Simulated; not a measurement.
# Bi2O: from a guess to a relaxed structure, part 3 of 4

Where does this trial cell of Bi2O go when cell and atoms are let free?

DFT PBE, scalar-relativistic, plane waves, PAW. The steps go on from the part before.

### 4 Relaxation on the finer mesh

The end of the coarse run is made exact in the group found at a tolerance of 0.06 Å and reduced to its primitive cell.

input.yaml reads:

```yaml
crystal:
  lattice:
    - [-3.2420730908, 3.2420730908, 3.0824934612]
    - [3.2420730908, -3.2420730908, 3.0824934612]
    - [3.2420730908, 3.2420730908, -3.0824934612]
  atoms:
    - { symbol: Bi, position: [0.6901237101, 0.1901237101, 0.8802474203] }
    - { symbol: Bi, position: [0.1901237101, 0.3098762899, 0.5] }
    - { symbol: Bi, position: [0.3098762899, 0.8098762899, 0.1197525797] }
    - { symbol: Bi, position: [0.8098762899, 0.6901237101, 0.5] }
    - { symbol: O, position: [0.25, 0.25, 0.0] }
    - { symbol: O, position: [0.75, 0.75, 0.0] }
basis:
  ecutwfc: 420
kpoints:
  mp_grid: { grid: [8, 8, 8] }
hamiltonian:
  xc: pbe
scf:
  occupations: { method: gaussian, width: 0.1 }
output:
  forces: true
  stress: true
  eigenvalues: true
  write_density: true
  write_potential: true
  elf: true
  volumetric_format: npy
relax:
  adjacent_minimum: "off"
  f_tol: 0.01
  max_steps: 80
  cell: { stress_tol: 0.05 }
```

Launch:

```sh
> dft run input.yaml --threads 1 --pin off --max-ram 2560MiB --backend cpu --events-out ev --progress --plain --runs-dir out
```

Output:

```text
Warning: RAYON_NUM_THREADS=1 ignored (pool sized by the plan → 1); use --threads N
Engine: dft, x86_64-unknown-linux-gnu
Pseudopotentials: kind: paw
Pseudopotential: Bi, paw, valence charge 15, recommended cutoff 420 eV (normal), Bi.paw
Pseudopotential: O, paw, valence charge 6, recommended cutoff 420 eV (normal), O.paw
Functional definition: PBE
  parameter kappa = 0.804
  parameter beta = 0.06672455060314922
  exchange = pbe_x(kappa = kappa, mu = beta*pi^2/3)
  correlation = pbe_c(beta = beta)
Crystal: 6 atoms, lattice volume = 129.601 Å³
Basis set: ecut = 420 eV, 2499 PW (Γ), exchange–correlation on 80×80×80 points (8 copies of the dense FFT grid, shifted against one another)
Bands: 44, of which v1, the nominal top of the filled ones, is band 36 counted from 1 (35 counted from 0)
Symmetry: 16 space group operations
Space group: I4/mcm (ITA 140), of the structure as read, at distance tolerance 5.1e-5 Å
k-points: 59 of 512
Non-local potential: Bi, projectors of the file, l = 0: 2, l = 1: 2, l = 2: 2, l = 3: 2
Non-local potential: O, projectors of the file, l = 0: 2, l = 1: 2, l = 2: 1
PAW form: soft (Blöchl's): semilocal exchange-correlation on the pseudo side does not see the compensation charge
PAW one-centre angular grid: Bi, 590 points (default); XC on 64 Gauss nodes
PAW one-centre angular grid: O, 110 points (default); XC on 64 Gauss nodes
Initial density: superposition of atomic densities (neutral atoms: chi_scale 0, normalization atom), corrected by the library's trained network
Initial wavefunctions: pseudopotential atomic-orbital guess
Functional: x = pbe(κ = 0.804, μ = 0.2195149727645171), c = pbe(β = 0.06672455060314922)
SCF iter   1: F=—  HF=-50716.432995 eV  |F-HF|=—  |Δ(HF+E_count)|=         —  Δρ=7.86e-3  dr2=1.17e-1  ethr=1.77e-3  ⟨swp⟩=8.3  Hψ=11310  notcnv=0  defer=2
preconditioner: auto → Kerker (q_TF=auto, 2.474 Å⁻¹)  [metal: Δε(μ)=0.022 eV  Ē_g=18.221 eV  σ=0.100 eV  W_gap=0.12  n_scr=42 (ndim 8)  ℏωp=27.7 eV  f_vac=0.000  D(μ)=3.02/eV (n_scr^D=18)]
SCF iter   2: F=—  HF=-50716.418605 eV  |F-HF|=—  |Δ(HF+E_count)|=   1.44e-2  Δρ=3.79e-3  dr2=3.52e-2  ethr=1.63e-4  ⟨swp⟩=1.0  Hψ=3068  notcnv=0  defer=3
SCF iter   3: F=—  HF=-50716.413572 eV  |F-HF|=—  |Δ(HF+E_count)|=   5.03e-3  Δρ=6.64e-4  dr2=8.12e-4  ethr=4.89e-5  ⟨swp⟩=2.0  Hψ=2781  notcnv=0  defer=3
SCF iter   4: F=—  HF=-50716.413341 eV  |F-HF|=—  |Δ(HF+E_count)|=   2.31e-4  Δρ=2.49e-4  dr2=1.88e-4  ethr=1.13e-6  ⟨swp⟩=2.0  Hψ=3434  notcnv=0  defer=3
SCF iter   5: F=—  HF=-50716.413303 eV  |F-HF|=—  |Δ(HF+E_count)|=   3.80e-5  Δρ=7.19e-5  dr2=1.19e-5  ethr=2.61e-7  ⟨swp⟩=2.7  Hψ=4435  notcnv=0  defer=3
SCF iter   6: F=—  HF=-50716.413337 eV  |F-HF|=—  |Δ(HF+E_count)|=   3.44e-5  Δρ=2.67e-5  dr2=1.28e-6  ethr=1.66e-8  ⟨swp⟩=2.0  Hψ=3319  notcnv=0  defer=3
SCF iter   7: F=-50716.413337 eV  HF=-50716.413337 eV  |F-HF|=5.22e-8  |Δ(HF+E_count)|=   1.18e-7  Δρ=6.48e-6  dr2=8.64e-8  ethr=1.39e-10  ⟨swp⟩=12.5  Hψ=21111  notcnv=0
SCF 1 converged in 7 iterations: F = -50716.413337 eV  dr2 = 8.64e-8
relax step   1: F+E_penalty+E_count = -50716.41333682 eV  Δ(F+E_penalty+E_count) = +0.000e0 eV  max|allowed force component| = 3.916e-2 eV/Å  Δτ_max = 0.0000 Å  P = +0.121 GPa  Ω = 129.601 Å³  (7 SCF iters, dr2 threshold 1.00e-7 eV, accepted)
Crystal: 6 atoms, lattice volume = 131.265 Å³
Basis set: ecut = 420 eV, 2555 PW (Γ), exchange–correlation on 80×80×80 points (8 copies of the dense FFT grid, shifted against one another)
Initial density: handed on by an earlier stage of this run
Initial wavefunctions: those handed on with the density
iter 1 solved again at ethr=1.00e-5 eV; its pass at ethr=3.10e-3 eV (dr2=7.22e-3 eV) is discarded
SCF iter   1: F=—  HF=-50716.411314 eV  |F-HF|=—  |Δ(HF+E_count)|=         —  Δρ=2.48e-3  dr2=8.01e-3  ethr=1.00e-5  ⟨swp⟩=2.9  Hψ=15037  notcnv=0
preconditioner: auto → Kerker (q_TF=auto, 2.468 Å⁻¹)  [metal: Δε(μ)=0.014 eV  Ē_g=18.218 eV  σ=0.100 eV  W_gap=0.08  n_scr=42 (ndim 8)  ℏωp=27.5 eV  f_vac=0.000  D(μ)=3.26/eV (n_scr^D=18)]
SCF iter   2: F=—  HF=-50716.410794 eV  |F-HF|=—  |Δ(HF+E_count)|=   5.20e-4  Δρ=1.54e-3  dr2=3.43e-3  ethr=1.00e-5  ⟨swp⟩=1.0  Hψ=2596  notcnv=0
SCF iter   3: F=—  HF=-50716.410392 eV  |F-HF|=—  |Δ(HF+E_count)|=   4.02e-4  Δρ=2.32e-4  dr2=1.25e-4  ethr=4.76e-6  ⟨swp⟩=2.0  Hψ=3345  notcnv=0
SCF iter   4: F=—  HF=-50716.410388 eV  |F-HF|=—  |Δ(HF+E_count)|=   3.44e-6  Δρ=8.96e-5  dr2=1.55e-5  ethr=1.73e-7  ⟨swp⟩=2.0  Hψ=3432  notcnv=0
SCF iter   5: F=—  HF=-50716.410387 eV  |F-HF|=—  |Δ(HF+E_count)|=   1.07e-6  Δρ=2.66e-5  dr2=1.76e-6  ethr=2.15e-8  ⟨swp⟩=3.0  Hψ=4963  notcnv=0
SCF iter   6: F=-50716.410387 eV  HF=-50716.410387 eV  |F-HF|=9.55e-8  |Δ(HF+E_count)|=   2.61e-7  Δρ=8.45e-6  dr2=1.97e-7  ethr=8.33e-10  ⟨swp⟩=11.1  Hψ=21178  notcnv=0
SCF 2 converged in 6 iterations: F = -50716.410387 eV  dr2 = 1.97e-7
  Residual-converged pass: ⟨swp⟩=1.1  Hψ=2835  notcnv=0  max |occ|·‖R‖ = 7.1e-9 eV (tolerance 1.0e-8 eV)  dr2=1.97e-7  dr2_onsite=3.97e-9  max |Δocc| = 3.9e-10
relax step   2: F+E_penalty+E_count = -50716.41038697 eV  Δ(F+E_penalty+E_count) = +2.950e-3 eV  max|allowed force component| = 3.089e-2 eV/Å  Δτ_max = 0.0722 Å  P = -0.270 GPa  Ω = 131.265 Å³  energy of the carried Pulay correction = -2.436e-3 eV  (6 SCF iters, dr2 threshold 6.00e-7 eV, rejected (line search))
Crystal: 6 atoms, lattice volume = 130.272 Å³
Basis set: ecut = 420 eV, 2539 PW (Γ), exchange–correlation on 80×80×80 points (8 copies of the dense FFT grid, shifted against one another)
iter 1 solved again at ethr=3.14e-6 eV; its pass at ethr=3.10e-3 eV (dr2=2.26e-3 eV) is discarded
SCF iter   1: F=—  HF=-50716.421830 eV  |F-HF|=—  |Δ(HF+E_count)|=         —  Δρ=1.35e-3  dr2=2.29e-3  ethr=3.14e-6  ⟨swp⟩=2.3  Hψ=14896  notcnv=0
preconditioner: auto → Kerker (q_TF=auto, 2.472 Å⁻¹)  [metal: Δε(μ)=0.027 eV  Ē_g=18.223 eV  σ=0.100 eV  W_gap=0.15  n_scr=42 (ndim 8)  ℏωp=27.6 eV  f_vac=0.000  D(μ)=3.25/eV (n_scr^D=18)]
SCF iter   2: F=—  HF=-50716.421660 eV  |F-HF|=—  |Δ(HF+E_count)|=   1.70e-4  Δρ=8.37e-4  dr2=9.86e-4  ethr=3.14e-6  ⟨swp⟩=1.0  Hψ=2596  notcnv=0
SCF iter   3: F=—  HF=-50716.421529 eV  |F-HF|=—  |Δ(HF+E_count)|=   1.31e-4  Δρ=1.07e-4  dr2=1.82e-5  ethr=1.37e-6  ⟨swp⟩=2.0  Hψ=3419  notcnv=0
SCF iter   4: F=—  HF=-50716.421515 eV  |F-HF|=—  |Δ(HF+E_count)|=   1.32e-5  Δρ=2.99e-5  dr2=1.88e-6  ethr=2.53e-8  ⟨swp⟩=2.3  Hψ=3847  notcnv=0
SCF iter   5: F=—  HF=-50716.421494 eV  |F-HF|=—  |Δ(HF+E_count)|=   2.19e-5  Δρ=7.57e-6  dr2=1.76e-7  ethr=2.61e-9  ⟨swp⟩=2.3  Hψ=3628  notcnv=0
SCF iter   6: F=—  HF=-50716.421494 eV  |F-HF|=—  |Δ(HF+E_count)|=   1.92e-8  Δρ=2.44e-6  dr2=1.26e-8  ethr=2.44e-10  ⟨swp⟩=2.0  Hψ=3448  notcnv=0
SCF iter   7: F=—  HF=-50716.421494 eV  |F-HF|=—  |Δ(HF+E_count)|=  5.82e-10  Δρ=8.21e-7  dr2=1.50e-9  ethr=1.75e-11  ⟨swp⟩=2.5  Hψ=4800  notcnv=0
SCF iter   8: F=—  HF=-50716.421494 eV  |F-HF|=—  |Δ(HF+E_count)|=  4.95e-10  Δρ=2.38e-7  dr2=1.02e-10  ethr=2.08e-12  ⟨swp⟩=2.0  Hψ=3428  notcnv=0
SCF iter   9: F=-50716.421494 eV  HF=-50716.421494 eV  |F-HF|=7.28e-12  |Δ(HF+E_count)|=  2.91e-11  Δρ=6.14e-8  dr2=5.74e-12  ethr=1.00e-12  ⟨swp⟩=6.0  Hψ=12136  notcnv=0
SCF 3 converged in 9 iterations: F = -50716.421494 eV  dr2 = 5.74e-12
relax step   3: F+E_penalty+E_count = -50716.42149353 eV  Δ(F+E_penalty+E_count) = -8.157e-3 eV  max|allowed force component| = 1.463e-2 eV/Å  Δτ_max = 0.0352 Å  P = +0.007 GPa  Ω = 130.272 Å³  energy of the carried Pulay correction = -9.870e-4 eV  (9 SCF iters, accepted)
[... 10 lines left out ...]
relax step   4: F+E_penalty+E_count = -50716.42160086 eV  Δ(F+E_penalty+E_count) = -1.073e-4 eV  max|allowed force component| = 5.266e-3 eV/Å  Δτ_max = 0.0220 Å  P = +0.017 GPa  Ω = 130.648 Å³  energy of the carried Pulay correction = -1.537e-3 eV  (6 SCF iters, dr2 threshold 1.69e-8 eV, accepted)
[... 12 lines left out ...]
relax step   5: F+E_penalty+E_count = -50716.42163599 eV  Δ(F+E_penalty+E_count) = -3.513e-5 eV  max|allowed force component| = 3.812e-4 eV/Å  Δτ_max = 0.0035 Å  P = -0.035 GPa  Ω = 130.686 Å³  energy of the carried Pulay correction = -1.592e-3 eV  (6 SCF iters, accepted)
Initial wavefunctions: pseudopotential atomic-orbital guess (no wavefunctions were taken with the density)
iter 1 solved again at ethr=1.59e-7 eV; its pass at ethr=3.10e-3 eV (dr2=1.15e-4 eV) is discarded
SCF iter   1: F=—  HF=-50716.423197 eV  |F-HF|=—  |Δ(HF+E_count)|=         —  Δρ=9.68e-5  dr2=7.35e-7  ethr=1.59e-7  ⟨swp⟩=3.2  Hψ=18918  notcnv=0
preconditioner: auto → Kerker (q_TF=auto, 2.470 Å⁻¹)  [metal: Δε(μ)=0.018 eV  Ē_g=18.223 eV  σ=0.100 eV  W_gap=0.10  n_scr=42 (ndim 8)  ℏωp=27.6 eV  f_vac=0.000  D(μ)=3.28/eV (n_scr^D=18)]
SCF iter   2: F=—  HF=-50716.423272 eV  |F-HF|=—  |Δ(HF+E_count)|=   7.51e-5  Δρ=4.89e-5  dr2=1.58e-7  ethr=1.02e-9  ⟨swp⟩=2.0  Hψ=3670  notcnv=0
SCF iter   3: F=—  HF=-50716.423289 eV  |F-HF|=—  |Δ(HF+E_count)|=   1.69e-5  Δρ=3.11e-6  dr2=2.37e-9  ethr=2.19e-10  ⟨swp⟩=2.0  Hψ=3549  notcnv=0
SCF iter   4: F=—  HF=-50716.423289 eV  |F-HF|=—  |Δ(HF+E_count)|=   3.98e-8  Δρ=3.22e-7  dr2=1.72e-10  ethr=3.29e-12  ⟨swp⟩=2.0  Hψ=3724  notcnv=0
iter 5 did not close the SCF: its close was put off for the readings that it lacked (scf_convergence_deferred on its scf_iter line)
SCF iter   5: F=-50716.423289 eV  HF=-50716.423289 eV  |F-HF|=7.28e-12  |Δ(HF+E_count)|=  4.37e-11  Δρ=9.21e-8  dr2=1.52e-11  ethr=1.00e-12  ⟨swp⟩=1.0  Hψ=2596  notcnv=0
SCF iter   6: F=-50716.423289 eV  HF=-50716.423289 eV  |F-HF|=1.46e-11  |Δ(HF+E_count)|=  2.18e-11  Δρ=3.07e-8  dr2=1.99e-12  ethr=1.00e-12  ⟨swp⟩=5.0  Hψ=11882  notcnv=0
SCF 6 converged in 6 iterations: F = -50716.423289 eV  dr2 = 1.99e-12
relax step   6: F+E_penalty+E_count = -50716.42328905 eV  Δ(F+E_penalty+E_count) = -1.653e-3 eV  max|allowed force component| = 3.941e-4 eV/Å  Δτ_max = 0.0000 Å  P = -0.017 GPa  Ω = 130.686 Å³  stress off target by 3.88e-2 GPa  SCF on the basis re-selected at this cell (its energy is not comparable with the rows above)  (6 SCF iters)
basis re-selected at this cell: Δ(F+E_penalty+E_count) = -1.653e-3 eV, ΔP = +0.018 GPa vs the last step (what re-selecting the basis moved, of the pressure what is left beyond the Pulay correction that the steps carried, after the strain that the cell walked since its last selection, with what the two solves' SCF thresholds leave and, on support functions, any second-order correction that the steps lacked; it is no measure of the basis error at this ecutwfc). This SCF's stress stands 3.88e-2 GPa from its target on what of the cell is left free (relax.cell.stress_tol is 5.00e-2 GPa) and its largest allowed force component is 3.94e-4 eV/Å (relax.f_tol is 1.00e-2 eV/Å): within both
SCF converged after 6 iterations
Free energy (F): -50716.423289 eV
Harris-Foulkes:  -50716.423289 eV  (|F-HF|=1.46e-11)
Internal energy: -50716.406912 eV  (E = F + TS)
E sigma→0 (E₀):  -50716.415100 eV
Entropy (-TS):   -0.016378 eV (-2.730 meV/atom)
Fermi energy:    12.133989 eV
--- Per-component energies (eV) ---
  E_band       = -265.278895
  E_kinetic    = 1550.418329
  E_local      = -5911.951787  (includes V_loc(G=0)·N_el)
  E_nonlocal   = 2339.796966
  E_hartree    = 1867.378542
  E_xc         = -753.472485
  E_vxc        = -765.863569  (∫ρ·V_xc dr)
  E_paw        = -42965.438891  (= ΣΔE_a)
  E_vpaw       = -1212.438902  (= ΣTr[D̂ρ^β])
  E_aug_tail   = 0.002924  (compensation charges beyond the density's cutoff)
  E_ewald      = -6843.140509
  E_smearing   = -0.016378  (= −TS)
  E_closure    = -0.000000  (closes the sum)
  Σ components = -50716.423289   (vs F -50716.423289, Δ=0.00e0)
--- Forces (eV/Å), atoms counted from 1 ---
  atom   1  Bi     0.00039408     0.00039408     0.00000000
  atom   2  Bi    -0.00039408     0.00039408     0.00000000
  atom   3  Bi    -0.00039408    -0.00039408     0.00000000
  atom   4  Bi     0.00039408    -0.00039408     0.00000000
  atom   5  O     -0.00000000     0.00000000     0.00000000
  atom   6  O     -0.00000000     0.00000000     0.00000000
  max |Σ_I F_I| component: 3.82e-17 eV/Å
--- Stress (GPa, compression-positive) ---
       -0.006039       0.000000       0.000000
        0.000000      -0.006039      -0.000000
       -0.000000      -0.000000      -0.038769
  P = ⅓ Tr σ = -0.0169 GPa (-0.169 kbar)
--- Band table (eV; the first three rows and the last of 59) ---
  k-point 0: bands = ["-11.2481", "-11.2004", "-11.1949", "-11.1431", "-11.1407", "-11.1407", "-11.1104", "-11.0767", "-11.0549", "-11.0433", "-11.0433", "-11.0323", "-11.0323", "-11.0138", "-10.9985", "-10.9985", "-10.9686", "-10.9305", "-10.8997", "-10.8997", "-5.5911", "-4.7566", "-0.3378", "2.1667", "2.6296", "2.6296", "6.6665", "7.0740", "7.0740", "7.2387", "7.2387", "8.4750", "10.1138", "11.8029", "11.8029", "12.3595", "12.4277", "12.4277", "12.9389", "14.3926", "16.1071", "16.9637", "17.2252", "17.2252"]
  k-point 1: bands = ["-11.2453", "-11.1941", "-11.1903", "-11.1571", "-11.1418", "-11.1326", "-11.0882", "-11.0747", "-11.0608", "-11.0455", "-11.0402", "-11.0399", "-11.0366", "-11.0023", "-11.0010", "-10.9999", "-10.9702", "-10.9361", "-10.9072", "-10.9041", "-5.5656", "-4.7690", "-0.3276", "1.9619", "2.5249", "2.5492", "6.7579", "7.1806", "7.2895", "7.3905", "7.4408", "8.8334", "10.1360", "11.1157", "11.6677", "12.1200", "12.1256", "12.8992", "13.7089", "14.2921", "15.7028", "16.6281", "16.9604", "17.4399"]
  k-point 2: bands = ["-11.2383", "-11.1775", "-11.1767", "-11.1710", "-11.1419", "-11.1108", "-11.0750", "-11.0684", "-11.0623", "-11.0565", "-11.0474", "-11.0342", "-11.0311", "-11.0126", "-11.0040", "-10.9868", "-10.9750", "-10.9529", "-10.9247", "-10.9145", "-5.5020", "-4.7989", "-0.3062", "1.5353", "2.2992", "2.3744", "7.0157", "7.0497", "7.7949", "7.8320", "8.3853", "9.7082", "10.1889", "10.3610", "11.3623", "11.3627", "11.9864", "13.6781", "13.9560", "14.4287", "15.2405", "15.3327", "16.8979", "17.1236"]
  k-point 58: bands = ["-11.2193", "-11.2193", "-11.1885", "-11.1285", "-11.1285", "-11.1013", "-11.0654", "-11.0654", "-11.0562", "-11.0496", "-11.0431", "-11.0402", "-11.0177", "-10.9996", "-10.9915", "-10.9915", "-10.9900", "-10.9900", "-10.9419", "-10.9088", "-5.2699", "-4.9321", "0.3781", "0.3781", "0.6948", "2.9038", "7.7254", "7.9317", "9.2704", "9.2704", "9.3083", "9.8907", "9.8907", "9.9319", "10.4096", "10.8937", "11.3565", "11.3565", "15.3484", "16.2989", "16.2989", "16.3912", "16.6370", "16.6370"]
--- Relaxed structure (5 steps of the walk, 4 accepted, 1 SCFs on fresh bases) ---
  F+E_penalty+E_count = -50716.42328905 eV   max|allowed force component| = 3.941e-4 eV/Å   (the final SCF, on the basis selected at the relaxed cell)
  cell:  # Å, volume = 130.6856 Å³
    - [-3.2601889238863153, 3.2601889238863153, 3.073847062532546]
    - [3.2601889238863153, -3.2601889238863153, 3.073847062532546]
    - [3.2601889238863153, 3.2601889238863153, -3.073847062532546]
  atoms:
    - { symbol: Bi, position: [0.6959853275849847, 0.19598532758498466, 0.8919706551699695] }
    - { symbol: Bi, position: [0.19598532758498471, 0.3040146724150153, 0.5000000000000001] }
    - { symbol: Bi, position: [0.30401467241501523, 0.8040146724150155, 0.10802934483003065] }
    - { symbol: Bi, position: [0.8040146724150152, 0.6959853275849845, 0.5000000000000001] }
    - { symbol: O, position: [0.25, 0.25, -8.917768700215389e-20] }
    - { symbol: O, position: [0.7499999999999999, 0.7499999999999999, -8.91776870021534e-20] }
```

It took 2.7 min on 1 thread of Intel Xeon at 2.70GHz, shared host; peak memory 0.59 GiB.

The steps of the relaxation:

| step | E - E(step 1) (eV/cell) | largest force component (eV/Å) | pressure (GPa) | volume (Å³) |
| --- | --- | --- | --- | --- |
| 1 | 0.0000 | 0.0392 | 0.12 | 129.60 |
| 2 | 0.0029 | 0.0309 | -0.27 | 131.26 |
| 3 | -0.0082 | 0.0146 | 0.01 | 130.27 |
| 4 | -0.0083 | 0.0053 | 0.02 | 130.65 |
| 5 | -0.0083 | 0.0004 | -0.04 | 130.69 |
| 6 | -0.0100 | 0.0004 | -0.02 | 130.69 |

Step 1 is the start. Step 6 repeats the geometry before it on a plane-wave basis chosen anew for that cell, so its energy need not be comparable with the rows above. Step 2 was tried and not accepted.

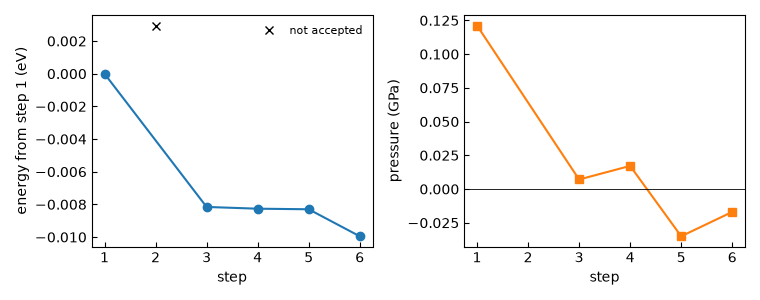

Energy and pressure along the relaxation.

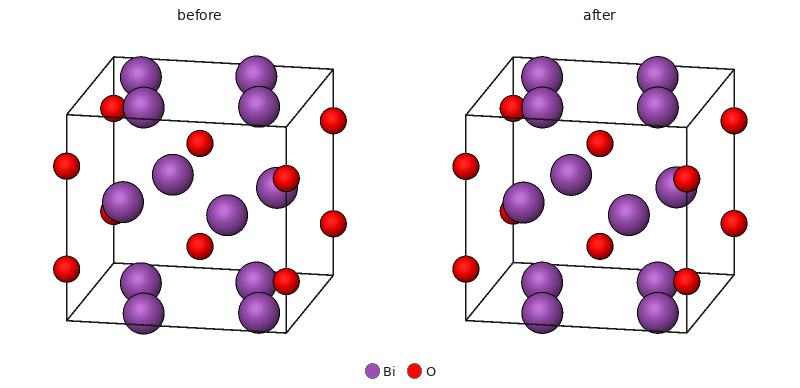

Before and after, at one scale. The change is too small to see at this scale.

Lengths and angles in the start's conventional setting:

|  | before | after | change |
| --- | --- | --- | --- |
| a (Å) | 6.484 | 6.520 | +0.6 % |
| b (Å) | 6.484 | 6.520 | +0.6 % |
| c (Å) | 6.165 | 6.148 | -0.3 % |
| volume (Å³/atom) | 21.60 | 21.78 | +0.8 % |
| shortest distance (Å) | 2.816 | 2.815 | 0.0 % |
| space group (0.01 Å) | I4/mcm | I4/mcm | same |

The run keeps the 16 symmetry operations of the start, so it could not have lowered the symmetry.

The maps below are laid out on this run's own conventional cell (a, b, c = 6.520, 6.520, 6.148 Å).

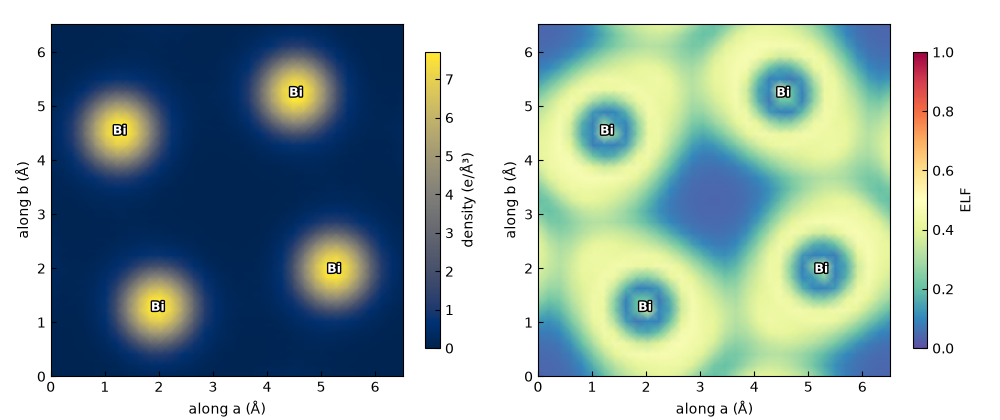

Density (left) and ELF (right) in a lattice plane of the grid's cell (edges 6.52 and 6.52 Å, at 0.000 of the third edge), which holds Bi. Only atoms in the plane are labelled. Both are smooth fields of the valence electrons: close to the nuclei they are not physical.

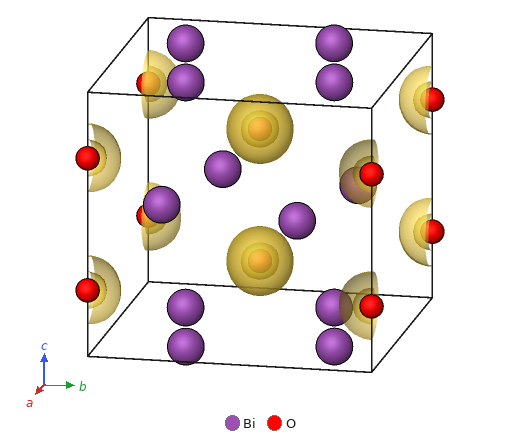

Surface of ELF = 0.77, drawn in one cell.

Outside the cores ELF peaks at 0.83 in the shell around O, 0.6 Å from O.

[end of part 3 of 4]
